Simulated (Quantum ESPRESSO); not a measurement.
## CuS (F-43m): the Cu K absorption edge

Aim: the near-edge shape at the Cu K edge of CuS (F-43m), and what the core hole does to it.

Method: X-ray absorption near-edge structure, plane-wave PAW PBEsol, one-electron final states by a Lanczos continued fraction, in Quantum ESPRESSO 7.5.

### 1. Set-up

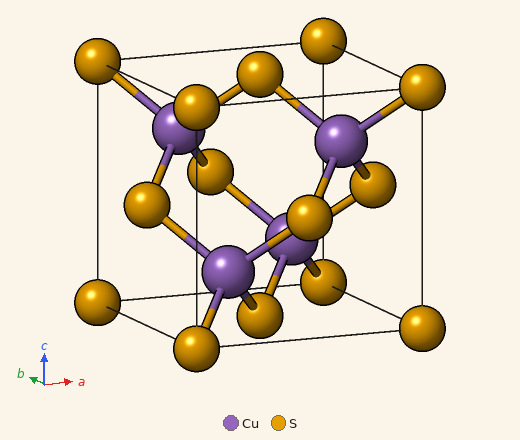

The cell as given, slightly off an axis (copper purple, sulfur orange). This picture shows the conventional cell, with its axes. Bonds to atoms that aren't drawn are left out. Some periodic images of atoms are drawn too.

### 2. The field without a hole

A plain self-consistent run shows whether there is a gap, which decides the set-up of the core-hole run.

The PAW data sets are made with ld1.x, with reconstruction data.

scf.in

```
&control
   calculation='scf', prefix='x', pseudo_dir='../pp', outdir='tmp', tprnfor=.true.
/
&system
   ibrav=0, nat=2, ntyp=2, nbnd=13
   ecutwfc=60, ecutrho=340
   occupations='smearing', smearing='mv', degauss=0.015
/
&electrons
   conv_thr=2.0e-08, electron_maxstep=120
   mixing_beta=0.5
/
ATOMIC_SPECIES
Cu3 1.0 Cu.pbesol-dn-kjpaw.UPF
S 1.0 S.pbesol-nl-kjpaw.UPF
CELL_PARAMETERS angstrom
  0.00000000 2.58003011 2.58003011
  2.58003011 0.00000000 2.58003011
  2.58003011 2.58003011 0.00000000
ATOMIC_POSITIONS crystal
Cu3  0.75000000 0.75000000 0.75000000
S    0.00000000 0.00000000 0.00000000
K_POINTS automatic
9 9 9 0 0 0
```

Launch:

```
OMP_NUM_THREADS=1 mpirun --oversubscribe --bind-to none -np 4 pw.x -nk 4 -in scf.in > scf.out
```

The log of the run:

```text
     [... banner and references ...]
using ibrav=0 with symmetry is DISCOURAGED, use correct ibrav instead

     G-vector sticks info
     --------------------

     Using Slab Decomposition

     bravais-lattice index     =            0
     lattice parameter (alat)  =       6.8951  a.u.
     unit-cell volume          =     231.7933 (a.u.)^3
     number of atoms/cell      =            2
     number of atomic types    =            2
     number of electrons       =        17.00
     number of Kohn-Sham states=           13
     kinetic-energy cutoff     =      60.0000  Ry
     charge density cutoff     =     340.0000  Ry
     scf convergence threshold =      2.0E-08
     mixing beta               =       0.5000
     number of iterations used =            8  plain     mixing
     Exchange-correlation= SLA  PW   PSX  PSC
                           (   1   4  10   8   0   0   0)

     celldm(1)=   6.895069  celldm(2)=   0.000000  celldm(3)=   0.000000
     celldm(4)=   0.000000  celldm(5)=   0.000000  celldm(6)=   0.000000

     crystal axes: (cart. coord. in units of alat)
               a(1) = (   0.000000   0.707107   0.707107 )
               a(2) = (   0.707107   0.000000   0.707107 )
               a(3) = (   0.707107   0.707107   0.000000 )

     reciprocal axes: (cart. coord. in units 2 pi/alat)
               b(1) = ( -0.707107  0.707107  0.707107 )
               b(2) = (  0.707107 -0.707107  0.707107 )
               b(3) = (  0.707107  0.707107 -0.707107 )

     PseudoPot. #1 for Cu:     Pseudo is Projector augmented-wave + core cor, Zval = 11.0

     ../pp/S.pbesol-nl-kjpaw.UPF
     Pseudo is Projector augmented-wave + core cor, Zval =  6.0
     Shape of augmentation charge: PSQ
     Using radial grid of 1151 points,  4 beta functions with:
                l(1) =   0
                l(2) =   0
                l(3) =   1
                l(4) =   1
     Q(r) pseudized with 0 coefficients

     atomic species   valence    mass     pseudopotential
     Cu3              11.00     1.00000     Cu( 1.00)
     S                 6.00     1.00000     S ( 1.00)

     24 Sym. Ops. (no inversion) found

   Cartesian axes

     site n.     atom                  positions (alat units)
         1        Cu3    tau(   1) = (   1.0606602   1.0606602   1.0606602  )
         2        S      tau(   2) = (   0.0000000   0.0000000   0.0000000  )

     number of k points=    35  Marzari-Vanderbilt smearing, width (Ry)=  0.0150
                       cart. coord. in units 2pi/alat
        k(    1) = (   0.0000000   0.0000000   0.0000000), wk =   0.0027435
        k(    2) = (   0.0785674   0.0785674  -0.0785674), wk =   0.0219479
        k(    3) = (   0.1571348   0.1571348  -0.1571348), wk =   0.0219479
        k(    4) = (   0.2357023   0.2357023  -0.2357023), wk =   0.0219479
        k(    5) = (   0.3142697   0.3142697  -0.3142697), wk =   0.0219479
[...]
k(   33) = (  -0.0785674  -0.5499719   0.7071068), wk =   0.0658436
        k(   34) = (  -0.0000000  -0.4714045   0.6285394), wk =   0.0658436
        k(   35) = (  -0.0785674  -0.3928371   0.7071068), wk =   0.0658436

     Dense  grid:    24357 G-vectors     FFT dimensions: (  45,  45,  45)

     Smooth grid:    14361 G-vectors     FFT dimensions: (  36,  36,  36)

     Initial potential from superposition of free atoms

     starting charge      16.9998, renormalised to      17.0000
     Starting wfcs are   13 randomized atomic wfcs
     Checking if some PAW data can be deallocated...

     per-process dynamical memory:    30.8 Mb

     Self-consistent Calculation

     iteration #  1     ecut=    60.00 Ry     beta= 0.50
     Davidson diagonalization with overlap
     ethr =  1.00E-02,  avg # of iterations =  4.6

     Threshold (ethr) on eigenvalues was too large:
     Diagonalizing with lowered threshold

     Davidson diagonalization with overlap
[...]
iteration #  5     ecut=    60.00 Ry     beta= 0.50
     Davidson diagonalization with overlap
     ethr =  7.61E-06,  avg # of iterations =  1.6

     total energy              =    -275.44585783 Ry
     estimated scf accuracy    <       0.00000205 Ry

     iteration #  6     ecut=    60.00 Ry     beta= 0.50
     Davidson diagonalization with overlap
     ethr =  1.20E-08,  avg # of iterations =  5.4

     total energy              =    -275.44586549 Ry
     estimated scf accuracy    <       0.00000015 Ry

     iteration #  7     ecut=    60.00 Ry     beta= 0.50
     Davidson diagonalization with overlap
     ethr =  8.90E-10,  avg # of iterations =  2.7

     total energy              =    -275.44586537 Ry
     estimated scf accuracy    <       0.00000048 Ry

     iteration #  8     ecut=    60.00 Ry     beta= 0.50
     Davidson diagonalization with overlap
     ethr =  8.90E-10,  avg # of iterations =  2.0

     total energy              =    -275.44586549 Ry
     estimated scf accuracy    <       0.00000012 Ry

     iteration #  9     ecut=    60.00 Ry     beta= 0.50
     Davidson diagonalization with overlap
     ethr =  7.07E-10,  avg # of iterations =  1.0

     End of self-consistent calculation

          k = 0.0000 0.0000 0.0000 (  1837 PWs)   bands (ev):

    -6.9512   2.6852   2.6852   2.6852   4.3254   4.3254   8.2689   8.2689
     8.2689  10.3768  14.1200  14.1200  14.1200

          k = 0.0786 0.0786-0.0786 (  1835 PWs)   bands (ev):

    -6.8407   2.5512   2.7140   2.7140   4.3181   4.3181   7.4582   8.1177
     8.1177  11.0303  14.0728  14.3621  14.3621

          k = 0.1571 0.1571-0.1571 (  1832 PWs)   bands (ev):

    -6.5398   2.1869   2.7829   2.7829   4.3145   4.3145   6.1744   7.7636
     7.7636  11.6310  14.5391  14.7703  14.7703

          k = 0.2357 0.2357-0.2357 (  1853 PWs)   bands (ev):

    -6.1508   1.7016   2.8505   2.8505   4.3442   4.3442   5.1437   7.3859
     7.3859  11.6375  14.8144  14.8144  15.7147

          k = 0.3143 0.3143-0.3143 (  1823 PWs)   bands (ev):

    -5.8601   1.3223   2.8863   2.8863   4.3901   4.3901   4.6063   7.1407
     7.1407  11.5369  14.6755  14.6755  16.5928

          k = 0.1571 0.0000-0.0000 (  1840 PWs)   bands (ev):

[...]
k =-0.2357-0.3928 0.3928 (  1818 PWs)   bands (ev):

[...]
k =-0.1571-0.3143 0.3143 (  1831 PWs)   bands (ev):

[...]
k =-0.0786-0.2357 0.2357 (  1836 PWs)   bands (ev):

[...]
k =-0.0000-0.1571 0.1571 (  1839 PWs)   bands (ev):

[...]
k =-0.1571-0.4714 0.4714 (  1819 PWs)   bands (ev):

[...]
k = 0.3143 0.1571-0.0000 (  1828 PWs)   bands (ev):

[...]
k = 0.3928 0.2357-0.0786 (  1827 PWs)   bands (ev):

[...]
k = 0.4714 0.1571-0.0000 (  1822 PWs)   bands (ev):

[...]
k =-0.0786-0.5500 0.7071 (  1813 PWs)   bands (ev):

    -5.4810   1.4436   2.9829   3.2362   4.2754   4.4197   4.7259   5.2865
     5.7118  11.7907  12.8604  17.3004  18.7557

          k =-0.0000-0.4714 0.6285 (  1813 PWs)   bands (ev):

    -5.4397   1.6930   2.6496   3.2334   4.1635   4.4078   4.6471   5.1022
     5.8080  12.3176  13.8500  16.8470  17.1557

          k =-0.0786-0.3928 0.7071 (  1816 PWs)   bands (ev):

    -5.4568   1.9466   2.3446   3.2389   4.2046   4.3642   4.7712   4.9273
     5.8496  13.2263  14.3950  15.2203  16.8385

     the Fermi energy is     6.9661 ev

!    total energy              =    -275.44586550 Ry
     total all-electron energy =     -4104.463780 Ry
     estimated scf accuracy    <          3.1E-09 Ry
     smearing contrib. (-TS)   =       0.00018274 Ry
     internal energy E=F+TS    =    -275.44604824 Ry

     The total energy is F=E-TS. E is the sum of the following terms:
     one-electron contribution =     -54.04204191 Ry
     hartree contribution      =      44.87786459 Ry
     xc contribution           =     -49.12797351 Ry
     ewald contribution        =     -84.67545638 Ry
     one-center paw contrib.   =    -132.47844104 Ry

     convergence has been achieved in   9 iterations

     Forces acting on atoms (cartesian axes, Ry/au):

     atom    1 type  1   force =    -0.00000000   -0.00000000    0.00000000
     atom    2 type  2   force =     0.00000000    0.00000000   -0.00000000

     Total force =     0.000000     Total SCF correction =     0.000000

     XML data file, charge density, pseudopotentials, collected wavefunctions

=------------------------------------------------------------------------------=
   JOB DONE.
=------------------------------------------------------------------------------=
```

Wall time 6.6 s (4 MPI ranks of Arm Neoverse V1, shared host); peak memory 0.08 GiB; 26 s of CPU time.

Absorbing atoms carry a label of their own (element plus a letter or digit), as the spectrum program needs them as separate species.

The mesh shows no gap, so the system is treated as a metal and the core electron is put at the Fermi level (neutral cell).

### 3. Spectrum without a core hole, Cu atom 1

This cheap baseline ignores the attraction of the hole: it shows the absorber's empty states as they are in the ground state.

The absorber has 4 S at 2.23 Å (tetrahedral, site symmetry -43m).

xspectra.in

```
&input_xspectra
   calculation='xanes_dipole', edge='K'
   prefix='x', outdir='tmp', xiabs=1, xe0=6.9661
   xonly_plot=.false., x_save_file='xanes.sav'
   xniter=3000, xcheck_conv=20, xerror=0.005
   xcoordcrys=.false., xepsilon(1)=1, xepsilon(2)=0, xepsilon(3)=0
/
&plot
   xnepoint=413, xemin=-10, xemax=45, terminator=.true., cut_occ_states=.true.
   xgamma=0.4
/
&pseudos
   filecore='../Cu.wfc'
/
&cut_occ
   cut_desmooth=0.1, cut_stepl=0.05, cut_stepu=0.05, cut_ierror=1e-5
/
8 8 8 0 0 0
```

Launch:

```
OMP_NUM_THREADS=1 mpirun --oversubscribe --bind-to none -np 4 xspectra.x -nk 4 -in xspectra.in > xspectra.out
```

The log of the run:

```text
     [... banner and references ...]
Reading input_file

     calculation: xanes_dipole

     xepsilon  [cartesian coordinates]:   1.000000   0.000000   0.000000

     xonly_plot: FALSE
        => complete calculation: Lanczos + spectrum plot

     filecore (core-wavefunction file): ../Cu.wfc

     main plot parameters:
        cut_occ_states: TRUE
        gamma_mode:  constant
        -> using xgamma [eV]:  0.40
        xemin [eV]: -10.00
        xemax [eV]:  45.00
        xnepoint:  413
        xe0 [eV]:   6.966100 (energy zero read in input file)

[...]
Results of STEP 1 successfully written in x_save_file
     x_save_file name:
     ->  xanes.sav
     x_save_file version:  2

     ... End STEP 1 ...

     ... Begin STEP 2 ...

     The spectrum is calculated using the following parameters:
        xe0 [eV]:    6.9661
        the occupied states are elimintate from the spectrum
        xemin [eV]: -10.00
        xemax [eV]:  45.00
        xnepoint:  413
        constant broadening parameter [eV]:    0.400
        Core level energy [eV]:  -8979.
         (from electron binding energy of neutral atoms in X-ray data booklet)

     Cross-section successfully written in xanes.dat

     ... End STEP 2 ...

                                END JOB XSpectra
```

Run time: 40 s. Hardware: 4 MPI ranks; peak memory 0.08 GiB; 2.6 min of CPU time.

The core hole lives too briefly for so narrow a line (tabulated full width 1.6 eV). The run keeps xgamma small, and the tables are broadened afterwards: Lorentzian half width 0.78 eV up to 4 eV, rising linearly to 1.75 eV at 25 eV (not a setting of the program: the run's 0.4 eV curve was folded afterwards with a further Lorentzian).

The Cu K spectrum, Cu atom 1, no core hole (energy from the energy zero of the input (xe0, at the border of filled and empty states); intensity scaled to a mean of 1 over the first 20 eV; folded afterwards to Lorentzian half width 0.78 eV up to 4 eV, rising linearly to 1.75 eV at 25 eV; the points at xe0, where the cut of filled states can leave a spike, are interpolated):

```csv
E (eV),intensity
-2.0,0.08
-0.5,0.16
1.0,0.21
2.5,0.19
4.0,0.36
5.5,0.78
7.0,1.17
8.5,1.46
10.0,1.12
11.5,1.11
13.0,1.23
14.5,1.24
16.0,1.33
17.5,1.41
19.0,1.46
20.5,1.54
22.0,1.63
23.5,1.61
25.0,1.53
26.5,1.46
28.0,1.48
29.5,1.47
31.0,1.49
```

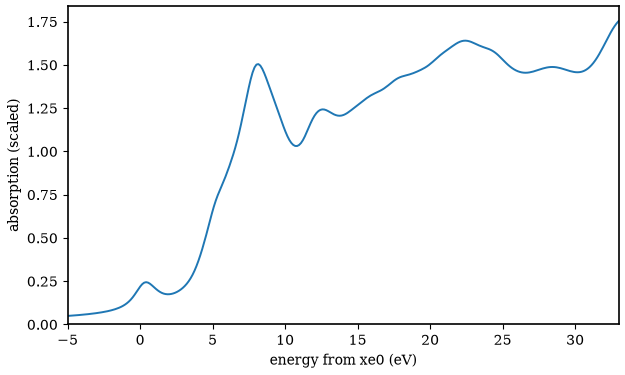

The Cu K edge, Cu atom 1, no core hole: main maxima at 8.2, 22.4 and 28.4 eV.

Main maxima below 30 eV (height): 0.4 eV (0.24), 8.2 eV (1.51), 12.6 eV (1.24), 22.4 eV (1.64) and 28.4 eV (1.49). A K edge sees empty p states on the absorber.

### 4. Reference energy of the supercell

The photon energy needs a difference of total energies, so the cell and mesh of the coming hole run are first run without a hole.

scf.in

```
&control
   calculation='scf', prefix='x', pseudo_dir='../pp', outdir='tmp', tprnfor=.true.
/
&system
   ibrav=0, nat=12, ntyp=2, nbnd=63
   ecutwfc=60, ecutrho=340
   occupations='smearing', smearing='mv', degauss=0.015
/
&electrons
   conv_thr=1.2e-07, electron_maxstep=120
   mixing_beta=0.5
/
ATOMIC_SPECIES
Cu 1.0 Cu.pbesol-dn-kjpaw.UPF
S 1.0 S.pbesol-nl-kjpaw.UPF
CELL_PARAMETERS angstrom
  -2.58003011 -2.58003011 -5.16006023
  -2.58003011 -2.58003011 5.16006023
  -5.16006023 2.58003011 -2.58003011
ATOMIC_POSITIONS crystal
Cu   0.87500000 0.62500000 0.00000000
Cu   0.20833333 0.62500000 0.33333333
Cu   0.37500000 0.12500000 0.00000000
Cu   0.54166667 0.62500000 0.66666667
Cu   0.70833333 0.12500000 0.33333333
Cu   0.04166667 0.12500000 0.66666667
S    0.00000000 0.00000000 0.00000000
S    0.33333333 0.00000000 0.33333333
S    0.50000000 0.50000000 0.00000000
S    0.66666667 0.00000000 0.66666667
S    0.83333333 0.50000000 0.33333333
S    0.16666667 0.50000000 0.66666667
K_POINTS automatic
5 4 5 0 0 0
```

Launch:

```
OMP_NUM_THREADS=1 mpirun --oversubscribe --bind-to none -np 4 pw.x -nk 4 -in scf.in > scf.out
```

The log of the run:

```text
     [... banner and references ...]
[banner, memory and clock lines left out]
Found identity + (  0.3333  0.0000  0.3333) symmetry
     This is a supercell, fractional translations are disabled
     using ibrav=0 with symmetry is DISCOURAGED, use correct ibrav instead

     G-vector sticks info

     bravais-lattice index     =            0
     lattice parameter (alat)  =      11.9426  a.u.
     unit-cell volume          =    1390.7599 (a.u.)^3
[...]
atom    3 type  1   force =    -0.00046592   -0.00046592    0.00043659
[...]
atom   11 type  2   force =     0.00043607    0.00043844   -0.00041493
     atom   12 type  2   force =     0.00043844    0.00043607   -0.00041493

     Total force =     0.002589     Total SCF correction =     0.000324
     SCF correction compared to forces is large: reduce conv_thr to get better values

     XML data file, charge density, pseudopotentials, collected wavefunctions
[key lines of the parts left out:]
!    total energy              =   -1652.67526560 Ry
the Fermi energy is     6.9767 ev
convergence has been achieved in  12 iterations
```

The job ended after 3.2 min (4 MPI ranks; peak memory 0.39 GiB; 13 min of CPU time).

Reference energy: -335064.449 eV with the cores included.

### 5. The atom with a core hole

The frozen core must hold the hole, so the absorber gets a data set of its own.

Cu.pbesol-dn-kjpaw-1sch.ld1.in

```
&input
   title='Cu', zed=29., rel=1, iswitch=3, dft='PBESOL',
   config='1s1 2s2 2p6 3s2 3p6 4s2 4p0 3d10'
/
&inputp
   file_pseudopw='Cu.pbesol-dn-kjpaw-1sch.UPF', author='',
   lpaw=.true.,
   pseudotype=3,
   lloc=-1,
   rcloc=1.9,
   which_augfun='PSQ',
   rmatch_augfun_nc=.true.,
   nlcc=.true.,
   new_core_ps=.true.,
   rcore=1.0,
   tm=.true.,
   zval=12,
   lgipaw_reconstruction=.true., use_paw_as_gipaw=.true.
/
6
4S  1  0  2.00  0.00  1.17  2.10  0.0
4S  1  0  0.00  6.10  1.17  2.10  0.0
4P  2  1  0.00  0.00  1.17  2.10  0.0
4P  2  1  0.00  6.30  1.17  2.10  0.0
3D  3  2  10.00  0.00  1.17  1.80  0.0
3D  3  2  0.00  -0.20  1.17  1.80  0.0
```

Launch:

```
ld1.x < Cu.pbesol-dn-kjpaw-1sch.ld1.in > Cu.pbesol-dn-kjpaw-1sch.ld1.out
```

The log of the run:

```text
     [... banner and references ...]
PAW data will be used for GIPAW calculation
     --------------------------- All-electron run ----------------------------

     Cu
     scalar relativistic calculation

     atomic number is 29.00
     dft =PBESOL   lsd =0 sic =0 latt =0  beta=0.20 tr2=1.0E-14
     Exchange-correlation= PBESOL
                           (   1   4  10   8   0   0   0)
     mesh =1199 r(mesh) = 100.25372 a.u. xmin = -7.00 dx = 0.01250
     1 Ry =  13.60569312 eV, c = 137.03599908

     n l     nl                  e(Ry)          e(Ha)          e(eV)
     1 0     1S 1( 1.00)      -674.4677      -337.2339     -9176.6008
     2 0     2S 1( 2.00)       -83.1449       -41.5725     -1131.2442
     2 1     2P 1( 6.00)       -73.5548       -36.7774     -1000.7637
[...]
3 2     3D 1(10.00)        -0.7707        -0.3854       -10.4863

     final scf error:  4.8E-15 reached in  29 iterations

     Etot =   -2645.253854 Ry,   -1322.626927 Ha,  -35990.512171 eV

     Ekin =    2677.642163 Ry,    1338.821082 Ha,   36431.177568 eV
     Encl =   -6542.433956 Ry,   -3271.216978 Ha,  -89014.348680 eV
     Eh   =    1335.988728 Ry,     667.994364 Ha,   18177.052643 eV
     Exc  =    -116.450789 Ry,     -58.225395 Ha,   -1584.393701 eV

     normalization and overlap integrals

     s(1S/1S) =  1.000000  <r> =   0.0516  <r2> =    0.0036  r(max) =   0.0341
     s(1S/2S) = -0.004168
     s(1S/3S) = -0.001548
     s(1S/4S) = -0.000363
     s(2S/2S) =  1.000000  <r> =   0.2295  <r2> =    0.0621  r(max) =   0.1935
[...]
s(2P/2P) =  1.000000  <r> =   0.1990  <r2> =    0.0485  r(max) =   0.1526
     s(2P/3P) = -0.000740
     s(2P/4P) = -0.000103
     s(3S/3S) =  1.000000  <r> =   0.6906  <r2> =    0.5515  r(max) =   0.5961
[...]
Encl =   -6542.433956 Ry,   -3271.216978 Ha,  -89014.348680 eV
     Eh   =    1335.988728 Ry,     667.994364 Ha,   18177.052643 eV
     Exc  =    -116.450789 Ry,     -58.225395 Ha,   -1584.393701 eV

     normalization and overlap integrals

[...]
s(2S/4S) = -0.000210
     s(2P/2P) =  1.000000  <r> =   0.1990  <r2> =    0.0485  r(max) =   0.1526
     s(2P/3P) = -0.000740
     s(2P/4P) = -0.000103
     s(3S/3S) =  1.000000  <r> =   0.6906  <r2> =    0.5515  r(max) =   0.5961
     s(3S/4S) = -0.000123
     s(3P/3P) =  1.000000  <r> =   0.7155  <r2> =    0.6053  r(max) =   0.5961
     s(3P/4P) = -0.000064
     s(4S/4S) =  1.000000  <r> =   2.6824  <r2> =    8.4498  r(max) =   2.1334
     s(4P/4P) =  1.000000  <r> =   4.2644  <r2> =   22.4877  r(max) =   3.0274
     s(3D/3D) =  1.000000  <r> =   0.9067  <r2> =    1.1187  r(max) =   0.5671

     ------------------------ End of All-electron run ------------------------

     ---------------------- Testing the pseudopotential ----------------------

     Cu
     scalar relativistic calculation

     atomic number is 29.00   valence charge is 12.00
     dft = SLA  PW   PSX  PSC   lsd =0 sic =0 latt =0  beta=0.20 tr2=1.0E-14
     mesh =1199 r(mesh) = 100.25372 xmin = -7.00 dx = 0.01250

     n l     nl             e AE (Ry)        e PS (Ry)    De AE-PS (Ry)
     1 0     4S   1( 2.00)       -0.43137       -0.43137        0.00000
     2 1     4P   1( 0.00)       -0.08304       -0.08304        0.00000
     3 2     3D   1(10.00)       -0.77073       -0.77073        0.00001

     eps = 5.1E-15  iter =  4

     Etot =   -2645.253854 Ry,   -1322.626927 Ha,  -35990.512171 eV
     Etotps =  -217.621860 Ry,    -108.810930 Ha,   -2960.896244 eV

     Ekin =     228.134563 Ry,     114.067282 Ha,    3103.928857 eV
     Encl =    -452.547656 Ry,    -226.273828 Ha,   -6157.224525 eV
     Ehrt =     123.242013 Ry,      61.621007 Ha,    1676.793011 eV
     Ecxc =    -116.450781 Ry,     -58.225390 Ha,   -1584.393587 eV
     (Ecc =     -20.314825 Ry,     -10.157412 Ha,    -276.397269 eV)

     ---------------------- End of pseudopotential test ----------------------
```

Elapsed: 0.74 s, on 1 MPI rank; peak memory 0.16 GiB.

Removing the core electron and adding it to the valence shell costs the free atom 9002.7 eV.

(Part 1 of 3 ends here.)

[Banner, clock and machine lines of the logs are left out without a mark of their own.]

[Logs are printed without paths, hosts, clocks, repeated set-up lines and the standing remarks that a program may print on its own settings, such as how far it seeks lower states.]

[Hosts, paths, dates, database ids (printed as entryN), source tags and the programs' standing remarks are cut or masked in the printed files.]

[Lists of maxima count a maximum above −3 eV only where it reaches 4 % of the highest in the window and stands out from its surroundings by 2 % of it (1.5 % where it reaches 55 %); shoulders and weaker maxima are passed over, and of the rest the first, up to two pre-edge ones and the few strongest are named.]
